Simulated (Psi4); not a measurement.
# MP2/cc-pVDZ run of C2H5NO (N-methylformamide)

What is the vertical ionisation energy of C2H5NO (N-methylformamide) at MP2/cc-pVDZ? 

Program for the calculation: Psi4 1.11.

2 further runs of the same task are left out: 2 set aside as unsound or not needed.

## (1) The molecule

C2H5NO has 9 atoms, charge 0, and is taken as a singlet. As SMILES, `CNC=O`. The coordinates come from a PBE0-D4/def2-TZVP relaxation. This is one conformer, not always the lowest.

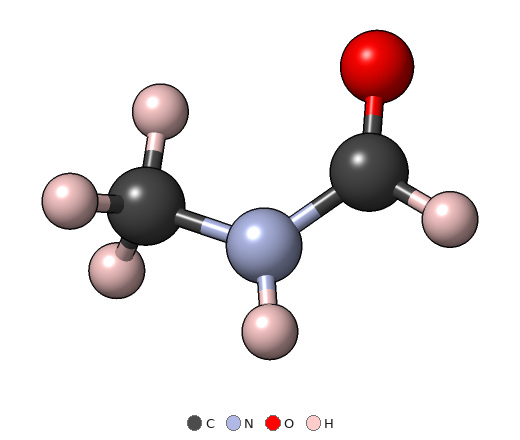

The structure, seen from a chosen angle (carbon dark grey, nitrogen light blue, oxygen red, hydrogen pink).

## (2) The energy at MP2/cc-pVDZ

Input file job.json:

```json
{
  "schema_name": "qcschema_input",
  "schema_version": 1,
  "molecule": {
    "schema_name": "qcschema_molecule",
    "schema_version": 2,
    "symbols": ["C", "N", "C", "O", "H", "H", "H", "H", "H"],
    "geometry": [-0.60471236, 1.1260878, -1.66749433, -0.64005024, -0.76439422, 0.29158474, 1.24211698, -1.03349122, 1.99403901, 3.13864612, 0.23772755, 2.08569072, -0.68370291, 0.26342782, -3.54210265, -2.18357854, 2.44303793, -1.46982898, 1.15859109, 2.17110634, -1.48891521, -2.12254038, -1.94433921, 0.42292071, 0.86265998, -2.58646815, 3.34160271],
    "molecular_charge": 0,
    "molecular_multiplicity": 1,
    "fix_symmetry": "c1"
  },
  "driver": "energy",
  "model": {
    "method": "mp2",
    "basis": "cc-pVDZ"
  },
  "keywords": {
    "puream": true,
    "e_convergence": 1e-09,
    "d_convergence": 1e-08,
    "scf_type": "pk",
    "num_frozen_docc": 4,
    "mp2_type": "conv"
  }
}
```

The run is started by

```console
$ psi4 --qcschema job.json -n 1 --memory 1600MB
```

stdout:

```text
[...]
  Running in c1 symmetry.
[...]
  Nuclear repulsion =  122.004319122937147
[...]
  Multiplicity = 1
[...]
  Nalpha       = 16
  Nbeta        = 16
[...]
    Number of basis functions: 81
[...]
   @RHF iter   1:  -207.85970827208740   -6.03645e-01   6.03516e-03 DIIS/ADIIS
[...]
   @RHF iter  13:  -207.97979919086845   -1.79057e-12   2.27300e-09 DIIS
[...]
    Orbital Energies [Eh]
    ---------------------
    Doubly Occupied:
       1A    -20.518419     2A    -15.590053     3A    -11.350455
       4A    -11.267581     5A     -1.380933     6A     -1.235209
       7A     -0.965195     8A     -0.803235     9A     -0.739753
      10A     -0.639431    11A     -0.623152    12A     -0.589310
      13A     -0.546758    14A     -0.531918    15A     -0.421795
      16A     -0.388555
[...]
  @RHF Final Energy:  -207.97979919086845
   => Energetics <=
    Nuclear Repulsion Energy =            122.0043191229371473
    One-Electron Energy =                -524.7847355996289025
    Two-Electron Energy =                 194.8006172858233072
    Total Energy =                       -207.9797991908684480
[...]
 Multipole Moments:
 ------------------------------------------------------------------------------------
     Multipole            Electronic (a.u.)      Nuclear  (a.u.)        Total (a.u.)
 ------------------------------------------------------------------------------------
 L = 1.  Multiply by 2.5417464519 to convert [e a0] to [Debye]
 Dipole X            :          1.9778721           -3.3928353           -1.4149632
 Dipole Y            :         -0.9883328            0.4024922           -0.5858406
 Dipole Z            :          2.5266414           -2.9752147           -0.4485733
 Magnitude           :                                                    1.5957907
[...]
	SCS-MP2 Total Energy (a.u.)        :  -208.59115291491369
	SOS-MP2 Total Energy (a.u.)        :  -208.53851073903459
	SCSN-MP2 Total Energy (a.u.)       :  -208.25774987951024
[...]
	SOS-PI-MP2 Total Energy (a.u.)     :  -208.63162933039561
[...]
	MP2 Total Energy (a.u.)            :  -208.60331867531093
[...]
```

The result, in JSON:

```text
{
 "driver": "energy",
 "model": {
  "method": "mp2",
  "basis": "cc-pVDZ"
 },
 "success": true,
 "return_result": -208.60331867531093,
 "properties": {
  "calcinfo_nbasis": 81,
  "calcinfo_nmo": 81,
  "calcinfo_nalpha": 16,
  "calcinfo_nbeta": 16,
  "calcinfo_natom": 9,
  "nuclear_repulsion_energy": 122.00431912293715,
  "return_energy": -208.60331867531093,
  "scf_one_electron_energy": -524.7847355996289,
  "scf_two_electron_energy": 194.8006172858233,
  "scf_dipole_moment": [-1.4149631901841695, -0.5858405894881362, -0.44857327167027616],
  "scf_total_energy": -207.97979919086845,
  "scf_iterations": 13,
  "mp2_same_spin_correlation_energy": -0.15792652763737272,
  "mp2_opposite_spin_correlation_energy": -0.46559295680511187,
  "mp2_singles_energy": 0.0,
  "mp2_doubles_energy": -0.6235194844424846,
  "mp2_correlation_energy": -0.6235194844424825,
  "mp2_total_energy": -208.60331867531093
 }
}
```

Run time: 4.2 s. Hardware: 1 thread of AMD EPYC 9R45 (Zen 5), shared host; peak memory 0.36 GiB.

## (3) The doublet cation

Input file c2h5no.inp:

```
memory 1.6 GB

molecule geom {
  1 2
  C     -0.320000     0.595900    -0.882400
  N     -0.338700    -0.404500     0.154300
  C      0.657300    -0.546900     1.055200
  O      1.660900     0.125800     1.103700
  H     -0.361800     0.139400    -1.874400
  H     -1.155500     1.292800    -0.777800
  H      0.613100     1.148900    -0.787900
  H     -1.123200    -1.028900     0.223800
  H      0.456500    -1.368700     1.768300
  symmetry c1
}

set globals {
  reference uhf
  puream true
  e_convergence 1e-09
  d_convergence 1e-08
  scf_type pk
  num_frozen_docc 4
  mp2_type conv
  maxiter 100
}

energy('mp2/cc-pVDZ')
print_variables()
```

The run is started by

```console
$ psi4 -i c2h5no.inp -o c2h5no.out -n 1
```

c2h5no.out:

```text
[...]
  Running in c1 symmetry.
[...]
  Nuclear repulsion =  122.004319125453534
[...]
  Multiplicity = 2
[...]
  Nalpha       = 16
  Nbeta        = 15
[...]
    Number of basis functions: 81
[...]
   @UHF iter   1:  -207.49842053003846   -2.42357e-01   6.01902e-03 DIIS/ADIIS
[...]
   @UHF iter  21:  -207.67374899121333   -1.88436e-11   9.72916e-09 DIIS
[...]
   @S^2 Observed:                9.879593170E-01
[...]
    Orbital Energies [Eh]
    ---------------------
    Alpha Occupied:
       1A    -20.869567     2A    -15.969790     3A    -11.592720
       4A    -11.502310     5A     -1.723791     6A     -1.591107
       7A     -1.233346     8A     -1.109830     9A     -1.012740
      10A     -0.951461    11A     -0.947584    12A     -0.884439
      13A     -0.865235    14A     -0.788584    15A     -0.752353
      16A     -0.739374
    Alpha Virtual:
      17A     -0.060409    18A     -0.047053    19A      0.016230
      20A      0.041516    21A      0.070361    22A      0.082146
      23A      0.125775    24A      0.184154    25A      0.267668
[...]
  @UHF Final Energy:  -207.67374899121333
   => Energetics <=
    Nuclear Repulsion Energy =            122.0043191254535344
    One-Electron Energy =                -515.5930267283524699
    Two-Electron Energy =                 185.9149586116855914
    Total Energy =                       -207.6737489912133299
  UHF NO Occupations:
  HONO-2 :   14  A 1.9977659
  HONO-1 :   15  A 1.8806421
[...]
 Multipole Moments:
 ------------------------------------------------------------------------------------
     Multipole            Electronic (a.u.)      Nuclear  (a.u.)        Total (a.u.)
 ------------------------------------------------------------------------------------
 L = 1.  Multiply by 2.5417464519 to convert [e a0] to [Debye]
 Dipole X            :          1.7340043           -3.3928353           -1.6588310
 Dipole Y            :         -1.0755371            0.4024922           -0.6730448
 Dipole Z            :          2.4362322           -2.9752147           -0.5389825
 Magnitude           :                                                    1.8695486
[...]
	SCS-MP2 Total Energy (a.u.)        :  -208.22058919292087
	SOS-MP2 Total Energy (a.u.)        :  -208.17407117317731
	SCSN-MP2 Total Energy (a.u.)       :  -207.91936413545938
[...]
	SOS-PI-MP2 Total Energy (a.u.)     :  -208.25745820350463
[...]
	MP2 Total Energy (a.u.)            :  -208.23023820208067
[...]
```

Run time: 4.8 s. Hardware: 1 thread of AMD EPYC 9R45 (Zen 5), shared host; peak memory 0.37 GiB.

## (4) Summary of results

Level: MP2/cc-pVDZ, 4 core orbitals frozen.

| quantity | value |
| --- | --- |
| singlet C2H5NO: total energy | -208.60332 Eh |
| singlet C2H5NO: HOMO energy (Hartree–Fock orbitals) | -10.57 eV |
| singlet C2H5NO: LUMO energy (Hartree–Fock orbitals) | 4.69 eV |
| singlet C2H5NO: HOMO–LUMO gap (Hartree–Fock orbitals) | 15.26 eV |
| singlet C2H5NO: correlation energy (4 core orbitals frozen) | -623.5 mEh |
| doublet cation: total energy | -208.23024 Eh |
| doublet cation: HOMO energy (Hartree–Fock orbitals) (highest over α and β) | -19.34 eV |
| doublet cation: LUMO energy (Hartree–Fock orbitals) (lowest over α and β) | -6.28 eV |
| doublet cation: correlation energy (4 core orbitals frozen) | -556.5 mEh |
| doublet cation: ⟨S²⟩ of the reference determinant | 0.988 |
| vertical ionisation energy (to the doublet cation) | 10.152 eV |

What this shows: The vertical ionisation energy comes to 10.15 eV (980 kJ/mol). ⟨S²⟩ (doublet cation) is 0.99 where a pure doublet has 0.75: the reference is spin-contaminated.
